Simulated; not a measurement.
# 4 H2O + 1 SH2 in a periodic box: molecular dynamics

Purpose: to see how the packed molecules move, order and perhaps react. The start is relaxed first. Runs: 300 steps of 0.5 fs under a Langevin thermostat at 1000 K; 400 steps of 0.75 fs at constant energy, with velocities drawn for 1000 K. The molecules were packed at random to 0.753 g/cm³.

All numbers below are computed with an electronic-structure code (DFT PBE, plane waves, PAW, scalar-relativistic, no spin polarisation).

## Step 1: The system as given

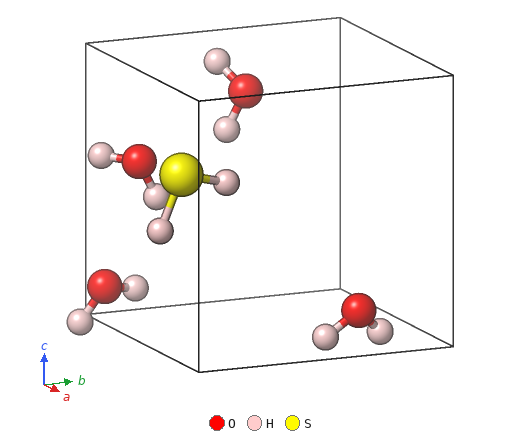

The starting structure, seen slightly off an axis (oxygen red, hydrogen pink, sulfur yellow). Each atom of the cell is drawn once.

Coordinates:

```xyz
15
Lattice="6.1622 0.0000 0.0000 0.0000 6.1622 0.0000 0.0000 0.0000 6.1622" Properties=species:S:1:pos:R:3 pbc="T T T"
O     4.0356    4.6379    0.4059
H     3.6937    5.3060   -0.2064
H     4.0502    3.8243   -0.1195
O     0.2258    0.1790    0.5587
H    -0.1084    1.0680    0.3689
H     0.0198   -0.3248   -0.2425
O     0.4233    3.5028    4.7274
H     0.2488    3.1217    3.8542
H    -0.2622    3.1171    5.2926
O     0.9782    0.6803    3.5114
H     0.9099    1.1280    2.6552
H     0.1988    0.1058    3.5382
S     4.0246    0.3504    3.8916
H     3.6801    1.5920    3.5257
H     3.9380   -0.1257    2.6426
```

## Step 2: Relaxing the start

File input.yaml:

```yaml
crystal:
  lattice:
    - [6.16224, 0.0, 0.0]
    - [0.0, 6.16224, 0.0]
    - [0.0, 0.0, 6.16224]
  atoms:
    - { symbol: O, position: [0.6548842, 0.752637, 0.0658618] }
    - { symbol: H, position: [0.5994114, 0.8610563, -0.0335] }
    - { symbol: H, position: [0.657265, 0.620606, -0.0193844] }
    - { symbol: O, position: [0.0366497, 0.0290417, 0.0906684] }
    - { symbol: H, position: [-0.017586, 0.173315, 0.0598712] }
    - { symbol: H, position: [0.0032148, -0.0527063, -0.0393475] }
    - { symbol: O, position: [0.0686922, 0.5684257, 0.7671575] }
    - { symbol: H, position: [0.0403796, 0.5065809, 0.6254594] }
    - { symbol: H, position: [-0.0425436, 0.5058311, 0.8588813] }
    - { symbol: O, position: [0.15874, 0.1103931, 0.5698235] }
    - { symbol: H, position: [0.1476567, 0.1830461, 0.4308867] }
    - { symbol: H, position: [0.0322678, 0.01717, 0.5741806] }
    - { symbol: S, position: [0.6531118, 0.0568567, 0.6315185] }
    - { symbol: H, position: [0.5971939, 0.2583408, 0.572143] }
    - { symbol: H, position: [0.6390493, -0.0204, 0.4288321] }
basis:
  ecutwfc: 420.0
kpoints:
  mp_grid: { grid: [1, 1, 1] }
hamiltonian:
  xc: pbe
scf:
  occupations: { method: fermi_dirac, width: 0.02 }
  lower_state_search: "off"
relax:
  f_tol: 0.3
  max_steps: 15
  adjacent_minimum: "off"
```

Command:

```console
> dft run input.yaml --threads 1 --pin off --max-ram 3072MiB --backend cpu --events-out ev --progress --plain --runs-dir out
```

The log of the run (excerpt; [...] marks lines left out):

```text
Warning: RAYON_NUM_THREADS=1 ignored (pool sized by the plan → 1); use --threads N
[...]
Pseudopotentials: kind: paw
Pseudopotential: O, paw, valence charge 6, recommended cutoff 420 eV (normal), O.paw
Pseudopotential: H, paw, valence charge 1, recommended cutoff 420 eV (normal), H.paw
Pseudopotential: S, paw, valence charge 6, recommended cutoff 420 eV (normal), S.paw
Functional definition: PBE
[...]
Crystal: 15 atoms, lattice volume = 234.000 Å³
Basis set: ecut = 420 eV, 4625 PW (Γ), exchange–correlation on 90×90×90 points (8 copies of the dense FFT grid, shifted against one another)
Bands: 35, of which v1, the nominal top of the filled ones, is band 20 counted from 1 (19 counted from 0)
Symmetry: 1 space group operations
Space group: P1 (ITA 1), of the structure as read, at distance tolerance 6.2e-5 Å
k-points: 1
[...]
SCF iter   1: F=—  HF=-3330.518684 eV  |F-HF|=—  |Δ(HF+E_count)|=         —  Δρ=5.13e-3  dr2=7.49e-2  ethr=1.77e-3  ⟨swp⟩=7.0  Hψ=197  notcnv=0  defer=1
[...]
relax step   1: F+E_penalty+E_count = -3330.48947978 eV  Δ(F+E_penalty+E_count) = +0.000e0 eV  max|allowed force component| = 4.869e-1 eV/Å  Δτ_max = 0.0000 Å  (6 SCF iters, dr2 threshold 1.00e-4 eV, accepted)
[...]
relax step   3: F+E_penalty+E_count = -3331.14510401 eV  Δ(F+E_penalty+E_count) = -3.440e-1 eV  max|allowed force component| = 1.736e0 eV/Å  Δτ_max = 0.1998 Å  (6 SCF iters, dr2 threshold 1.00e-4 eV, accepted)
[...]
relax step   4: F+E_penalty+E_count = -3331.45664650 eV  Δ(F+E_penalty+E_count) = -3.115e-1 eV  max|allowed force component| = 1.559e0 eV/Å  Δτ_max = 0.2000 Å  (6 SCF iters, dr2 threshold 1.00e-4 eV, accepted)
[...]
```

## Step 3: More of the same log: start relaxed

Output, continued:

```text
preconditioner: auto → Resta (q_TF=auto, 2.033 Å⁻¹)  ε∞=2.0  [insulator: Δε(μ)=3.626 eV  Ē_g=15.279 eV  σ=0.020 eV  W_gap=1.00  n_scr=26 (ndim 8)  ℏωp=15.4 eV  f_vac=0.371  D(μ)=0.00/eV (n_scr^D=0)  ε∞_Penn≈2.0]
relax step   5: F+E_penalty+E_count = -3331.70080804 eV  Δ(F+E_penalty+E_count) = -2.442e-1 eV  max|allowed force component| = 1.320e0 eV/Å  Δτ_max = 0.1955 Å  (6 SCF iters, dr2 threshold 1.00e-4 eV, accepted)
preconditioner: auto → Resta (q_TF=auto, 2.033 Å⁻¹)  ε∞=2.0  [insulator: Δε(μ)=3.865 eV  Ē_g=15.387 eV  σ=0.020 eV  W_gap=1.00  n_scr=26 (ndim 8)  ℏωp=15.4 eV  f_vac=0.370  D(μ)=0.00/eV (n_scr^D=0)  ε∞_Penn≈2.0  vacuum switching on, ρ_ref=1.7e-2 e/Å³]
relax step   6: F+E_penalty+E_count = -3331.91314364 eV  Δ(F+E_penalty+E_count) = -2.123e-1 eV  max|allowed force component| = 7.796e-1 eV/Å  Δτ_max = 0.2000 Å  (6 SCF iters, dr2 threshold 1.00e-4 eV, accepted)
preconditioner: auto → Resta (q_TF=auto, 2.033 Å⁻¹)  ε∞=2.0  [insulator: Δε(μ)=4.038 eV  Ē_g=15.259 eV  σ=0.020 eV  W_gap=1.00  n_scr=26 (ndim 8)  ℏωp=15.4 eV  f_vac=0.368  D(μ)=0.00/eV (n_scr^D=0)  ε∞_Penn≈2.0]
relax step   7: F+E_penalty+E_count = -3331.99077679 eV  Δ(F+E_penalty+E_count) = -7.763e-2 eV  max|allowed force component| = 1.627e0 eV/Å  Δτ_max = 0.1940 Å  (7 SCF iters, dr2 threshold 1.00e-4 eV, accepted)
preconditioner: auto → Resta (q_TF=auto, 2.033 Å⁻¹)  ε∞=2.0  [insulator: Δε(μ)=4.148 eV  Ē_g=15.460 eV  σ=0.020 eV  W_gap=1.00  n_scr=26 (ndim 8)  ℏωp=15.4 eV  f_vac=0.364  D(μ)=0.00/eV (n_scr^D=0)  ε∞_Penn≈2.0]
relax step   8: F+E_penalty+E_count = -3332.16838634 eV  Δ(F+E_penalty+E_count) = -1.776e-1 eV  max|allowed force component| = 5.502e-1 eV/Å  Δτ_max = 0.2000 Å  (6 SCF iters, dr2 threshold 1.00e-4 eV, accepted)
preconditioner: auto → Resta (q_TF=auto, 2.033 Å⁻¹)  ε∞=2.0  [insulator: Δε(μ)=4.248 eV  Ē_g=15.506 eV  σ=0.020 eV  W_gap=1.00  n_scr=26 (ndim 8)  ℏωp=15.4 eV  f_vac=0.365  D(μ)=0.00/eV (n_scr^D=0)  ε∞_Penn≈2.0  vacuum switching on, ρ_ref=1.7e-2 e/Å³]
relax step   9: F+E_penalty+E_count = -3332.23728890 eV  Δ(F+E_penalty+E_count) = -6.890e-2 eV  max|allowed force component| = 2.466e-1 eV/Å  Δτ_max = 0.2000 Å  (8 SCF iters, accepted)
preconditioner: auto → Resta (q_TF=auto, 2.033 Å⁻¹)  ε∞=2.0  [insulator: Δε(μ)=4.351 eV  Ē_g=15.482 eV  σ=0.020 eV  W_gap=1.00  n_scr=26 (ndim 8)  ℏωp=15.4 eV  f_vac=0.366  D(μ)=0.00/eV (n_scr^D=0)  ε∞_Penn≈2.0]
relax step  10: F+E_penalty+E_count = -3332.26494663 eV  Δ(F+E_penalty+E_count) = -2.766e-2 eV  max|allowed force component| = 7.045e-1 eV/Å  Δτ_max = 0.1938 Å  (8 SCF iters, accepted)
preconditioner: auto → Resta (q_TF=auto, 2.033 Å⁻¹)  ε∞=2.0  [insulator: Δε(μ)=4.372 eV  Ē_g=15.523 eV  σ=0.020 eV  W_gap=1.00  n_scr=26 (ndim 8)  ℏωp=15.4 eV  f_vac=0.378  D(μ)=0.00/eV (n_scr^D=0)  ε∞_Penn≈2.0  vacuum switching on, ρ_ref=1.7e-2 e/Å³]
relax step  11: F+E_penalty+E_count = -3332.32958160 eV  Δ(F+E_penalty+E_count) = -6.463e-2 eV  max|allowed force component| = 5.491e-1 eV/Å  Δτ_max = 0.2000 Å  (6 SCF iters, dr2 threshold 9.97e-5 eV, accepted)
preconditioner: auto → Resta (q_TF=auto, 2.033 Å⁻¹)  ε∞=2.0  [insulator: Δε(μ)=4.391 eV  Ē_g=15.555 eV  σ=0.020 eV  W_gap=1.00  n_scr=26 (ndim 8)  ℏωp=15.4 eV  f_vac=0.385  D(μ)=0.00/eV (n_scr^D=0)  ε∞_Penn≈2.0  vacuum switching on, ρ_ref=1.8e-2 e/Å³]
relax step  12: F+E_penalty+E_count = -3332.37551610 eV  Δ(F+E_penalty+E_count) = -4.593e-2 eV  max|allowed force component| = 6.307e-1 eV/Å  Δτ_max = 0.1926 Å  (5 SCF iters, dr2 threshold 1.00e-4 eV, accepted)
preconditioner: auto → Resta (q_TF=auto, 2.033 Å⁻¹)  ε∞=2.0  [insulator: Δε(μ)=4.408 eV  Ē_g=15.502 eV  σ=0.020 eV  W_gap=1.00  n_scr=26 (ndim 8)  ℏωp=15.4 eV  f_vac=0.391  D(μ)=0.00/eV (n_scr^D=0)  ε∞_Penn≈2.0  vacuum switching on, ρ_ref=1.7e-2 e/Å³]
relax step  13: F+E_penalty+E_count = -3332.35172050 eV  Δ(F+E_penalty+E_count) = +2.380e-2 eV  max|allowed force component| = 6.659e-1 eV/Å  Δτ_max = 0.1892 Å  (6 SCF iters, dr2 threshold 1.00e-4 eV, rejected (line search))
preconditioner: auto → Resta (q_TF=auto, 2.033 Å⁻¹)  ε∞=2.0  [insulator: Δε(μ)=4.429 eV  Ē_g=15.553 eV  σ=0.020 eV  W_gap=1.00  n_scr=26 (ndim 8)  ℏωp=15.4 eV  f_vac=0.382  D(μ)=0.00/eV (n_scr^D=0)  ε∞_Penn≈2.0]
relax step  14: F+E_penalty+E_count = -3332.39643991 eV  Δ(F+E_penalty+E_count) = -2.092e-2 eV  max|allowed force component| = 3.150e-1 eV/Å  Δτ_max = 0.0946 Å  (8 SCF iters, accepted)
preconditioner: auto → Resta (q_TF=auto, 2.033 Å⁻¹)  ε∞=2.0  [insulator: Δε(μ)=4.383 eV  Ē_g=15.562 eV  σ=0.020 eV  W_gap=1.00  n_scr=26 (ndim 8)  ℏωp=15.4 eV  f_vac=0.393  D(μ)=0.00/eV (n_scr^D=0)  ε∞_Penn≈2.0]
[...]
SCF iter   8: F=-3332.404324 eV  HF=-3332.404324 eV  |F-HF|=1.19e-8  |Δ(HF+E_count)|=   4.33e-8  Δρ=4.56e-6  dr2=3.97e-8  ethr=2.50e-10  ⟨swp⟩=4.0  Hψ=131  notcnv=0
SCF 15 converged in 8 iterations: F = -3332.404324 eV  dr2 = 3.97e-8
relax step  15: F+E_penalty+E_count = -3332.40432415 eV  Δ(F+E_penalty+E_count) = -7.884e-3 eV  max|allowed force component| = 2.024e-1 eV/Å  Δτ_max = 0.0954 Å  (8 SCF iters, accepted)
SCF converged after 8 iterations
Free energy (F): -3332.404324 eV
Harris-Foulkes:  -3332.404324 eV  (|F-HF|=1.19e-8)
Internal energy: -3332.404324 eV  (E = F + TS)
E sigma→0 (E₀):  -3332.404324 eV
Fermi energy:    -1.223540 eV
--- Per-component energies (eV) ---
  E_band       = -402.417245
  E_kinetic    = 943.249798
  E_local      = -3272.921607  (includes V_loc(G=0)·N_el)
  E_nonlocal   = 238.131801
  E_hartree    = 1210.089017
  E_xc         = -477.651484
  E_vxc        = -573.746719  (∫ρ·V_xc dr)
  E_paw        = -1240.439927  (= ΣΔE_a)
  E_vpaw       = -157.302779  (= ΣTr[D̂ρ^β])
  E_aug_tail   = -0.002004  (compensation charges beyond the density's cutoff)
  E_ewald      = -732.859918
  E_smearing   = -0.000000  (= −TS)
  E_closure    = -0.000000  (closes the sum)
  Σ components = -3332.404324   (vs F -3332.404324, Δ=0.00e0)
--- Forces (eV/Å), atoms counted from 1 ---
  atom   1  O     -0.00499617     0.02075517    -0.01839982
  atom   2  H     -0.01565390     0.00174544     0.01322572
  atom   3  H      0.01809615    -0.00267913    -0.01286555
  atom   4  O      0.02192058    -0.03331595    -0.01996914
  atom   5  H     -0.01060671     0.01825584    -0.01879253
  atom   6  H     -0.00680993     0.02409214     0.01923466
  atom   7  O      0.02816202    -0.02133379    -0.00728602
  atom   8  H      0.01709209     0.01617416     0.02186153
  atom   9  H     -0.02101077     0.00036958     0.01157985
  atom  10  O     -0.20240843    -0.04278628     0.02247335
  atom  11  H      0.00908082     0.00481491     0.01118373
  atom  12  H      0.17375358     0.02306963    -0.04226488
  atom  13  S      0.02639080    -0.00208854    -0.01997715
  atom  14  H     -0.03486424    -0.01794911     0.02564289
  atom  15  H      0.00184680     0.01090906     0.01437502
  max |Σ_I F_I| component: 3.31e-5 eV/Å
--- Relaxed structure (15 steps of the walk, 14 accepted, 0 SCFs on fresh bases) ---
  F+E_penalty+E_count = -3332.40432415 eV   max|allowed force component| = 2.024e-1 eV/Å
  atoms:
    - { symbol: O, position: [0.6576550327496519, 0.6712276718077953, 0.006659682686894884] }
    - { symbol: H, position: [0.6269550611892306, 0.7659217464779188, -0.11835519424933777] }
    - { symbol: H, position: [0.5290643699461788, 0.5805239105850556, 0.0172305995050691] }
    - { symbol: O, position: [0.07083183908789112, 0.13151366911343465, 0.11358022683442423] }
    - { symbol: H, position: [0.08116937319431648, 0.2602691757102326, 0.015800663577608197] }
    - { symbol: H, position: [0.14341581723224428, 0.012580067746762357, 0.041010170923408806] }
    - { symbol: O, position: [0.08022570948587791, 0.5034426245385304, 0.8819043730393467] }
    - { symbol: H, position: [0.09438483986236927, 0.4606207663506898, 0.7284628062701781] }
    - { symbol: H, position: [-0.06890853686017587, 0.5548909455359038, 0.9051128805236218] }
    - { symbol: O, position: [0.14209572095789683, 0.2546592176253138, 0.5210659816391284] }
    - { symbol: H, position: [0.13974156509679073, 0.22480136207521373, 0.36213237903168327] }
    - { symbol: H, position: [0.0029842871662857247, 0.1891899397183924, 0.5631313300234552] }
    - { symbol: S, position: [0.644055078098679, -0.009445736635333305, 0.5893012208148224] }
    - { symbol: H, position: [0.4473988194934928, 0.087200829232042, 0.5583246927080161] }
    - { symbol: H, position: [0.6373178232992708, -0.1172020898819519, 0.39769028667168055] }
```

It took 16 s on 1 thread of Arm Neoverse V2, shared host; peak memory 0.33 GiB.

The steps of the relaxation:

| step | energy from step 1 (eV/cell) | largest force component (eV/Å) |
| --- | --- | --- |
| 1 | 0.0000 | 0.4869 |
| 2 | -0.3116 | 1.7501 |
| 3 | -0.6556 | 1.7356 |
| 4 | -0.9672 | 1.5592 |
| 5 | -1.2113 | 1.3202 |
| 6 | -1.4237 | 0.7796 |
| 7 | -1.5013 | 1.6272 |
| 8 | -1.6789 | 0.5502 |
| 9 | -1.7478 | 0.2466 |
| 10 | -1.7755 | 0.7045 |
| 11 | -1.8401 | 0.5491 |
| 12 | -1.8860 | 0.6307 |
| 13x | -1.8622 | 0.6659 |
| 14 | -1.9070 | 0.3150 |
| 15 | -1.9148 | 0.2024 |

Step 1 is the start. 1 step was tried and not accepted (marked x).

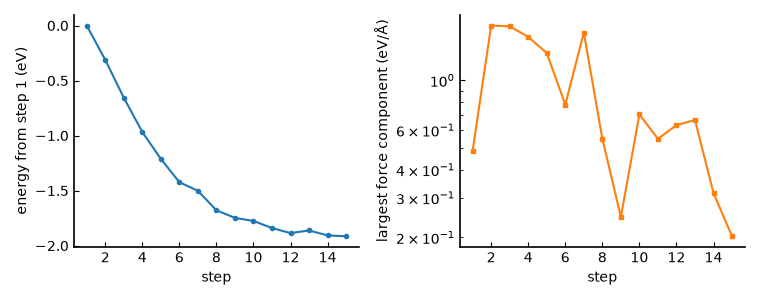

Energy and largest force along the relaxation.

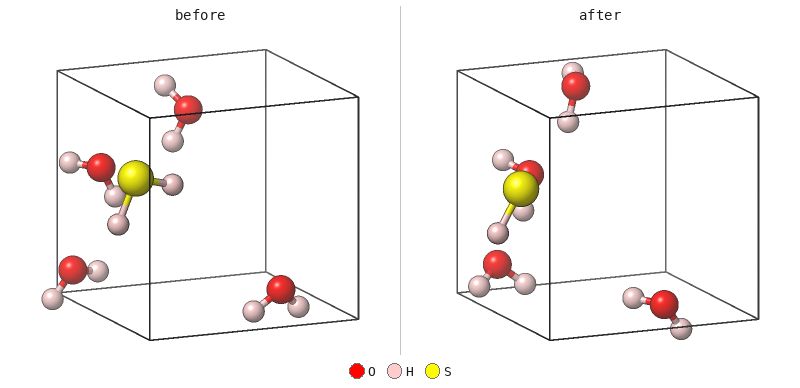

The structure before (left) and after (right), drawn at the same scale. Each atom of the cell is drawn once.

Largest move: H14, 1.40 Å.

## Step 4: Run 1

300 steps of 0.5 fs under a Langevin thermostat at 1000 K, from the relaxed start.

File input.yaml:

```yaml
crystal:
  lattice:
    - [6.16224, 0.0, 0.0]
    - [0.0, 6.16224, 0.0]
    - [0.0, 0.0, 6.16224]
  atoms:
    - { symbol: O, position: [0.65765503, 0.67122767, 0.00665968] }
    - { symbol: H, position: [0.62695506, 0.76592175, -0.11835519] }
    - { symbol: H, position: [0.52906437, 0.58052391, 0.0172306] }
    - { symbol: O, position: [0.07083184, 0.13151367, 0.11358023] }
    - { symbol: H, position: [0.08116937, 0.26026918, 0.01580066] }
    - { symbol: H, position: [0.14341582, 0.01258007, 0.04101017] }
    - { symbol: O, position: [0.08022571, 0.50344262, 0.88190437] }
    - { symbol: H, position: [0.09438484, 0.46062077, 0.72846281] }
    - { symbol: H, position: [-0.06890854, 0.55489095, 0.90511288] }
    - { symbol: O, position: [0.14209572, 0.25465922, 0.52106598] }
    - { symbol: H, position: [0.13974157, 0.22480136, 0.36213238] }
    - { symbol: H, position: [0.00298429, 0.18918994, 0.56313133] }
    - { symbol: S, position: [0.64405508, -0.00944574, 0.58930122] }
    - { symbol: H, position: [0.44739882, 0.08720083, 0.55832469] }
    - { symbol: H, position: [0.63731782, -0.11720209, 0.39769029] }
basis:
  ecutwfc: 420.0
kpoints:
  mp_grid: { grid: [1, 1, 1] }
hamiltonian:
  xc: pbe
scf:
  occupations: { method: fermi_dirac, width: 0.02 }
  lower_state_search: "off"
md:
  timestep: 0.5
  n_steps: 300
  ensemble: nvt_langevin
  temperature: 1000.0
  initial_velocities: maxwell_boltzmann
  seed: 504353
  friction: 0.02
```

Command:

```console
> dft run input.yaml --threads 1 --pin off --max-ram 3072MiB --backend cpu --events-out ev --progress --plain --runs-dir out
```

The log of the run (excerpt; [...] marks lines left out):

```text
Warning: md: disabling space-group detection — thermal motion breaks the input geometry's symmetry, so no spatial operation reduces the k-mesh or symmetrises the density; time reversal is kept, so that k and −k are solved as one point where they differ and the mesh holds both, and exact [...]
Warning: RAYON_NUM_THREADS=1 ignored (pool sized by the plan → 1); use --threads N
[...]
[... 3 set-up lines as earlier in the session ...]
[...]
md step     0: t =     0.00 fs  T =   933.3 K  F+E_penalty+E_count = -3332.40432416 eV  E_kin = 1.809640 eV  (8 SCF iters)
[...]
md step     3: t =     1.50 fs  T =   632.8 K  F+E_penalty+E_count = -3331.97322366 eV  E_kin = 1.226970 eV  (8 SCF iters)
[...]
md step     6: t =     3.00 fs  T =   605.7 K  F+E_penalty+E_count = -3331.77181386 eV  E_kin = 1.174367 eV  (7 SCF iters)
[...]
md step     9: t =     4.50 fs  T =   694.1 K  F+E_penalty+E_count = -3332.04231461 eV  E_kin = 1.345833 eV  (6 SCF iters)
md step    10: t =     5.00 fs  T =   758.2 K  F+E_penalty+E_count = -3332.04469798 eV  E_kin = 1.469978 eV  (8 SCF iters)
md step    11: t =     5.50 fs  T =   695.1 K  F+E_penalty+E_count = -3331.96210336 eV  E_kin = 1.347655 eV  (6 SCF iters)
```

## Step 5: More of the same log: dynamics from the start

Output, continued (excerpt; [...] marks lines left out):

```text
md step    12: t =     6.00 fs  T =   609.1 K  F+E_penalty+E_count = -3331.82658893 eV  E_kin = 1.180944 eV  (6 SCF iters)
[...]
md step    27: t =    13.50 fs  T =   505.0 K  F+E_penalty+E_count = -3331.63378773 eV  E_kin = 0.979063 eV  (6 SCF iters)
[...]
md step    42: t =    21.00 fs  T =   603.8 K  F+E_penalty+E_count = -3331.57414697 eV  E_kin = 1.170632 eV  (7 SCF iters)
[...]
  atom   3  H      0.31750169     0.00713334     0.63386980
  atom   4  O      0.05839625     0.35530080     0.31369423
  atom   5  H     -0.45063351     1.49790350     0.19769742
  atom   6  H      0.31965958    -1.80666398    -0.31037140
  atom   7  O     -2.34380575     0.87203037     2.71099690
  atom   8  H      1.38521496    -0.28392339    -3.58768112
[...]
--- MD trajectory: 300 steps, t = 0.0 → 150.0 fs ---
  final state: T = 709.9 K   F+E_penalty+E_count = -3331.21066592 eV   E_kin = 1.376468 eV
```

It took 4.1 min on 1 thread of Arm Neoverse V2, shared host; peak memory 0.32 GiB.

[end of part 1 of 3]
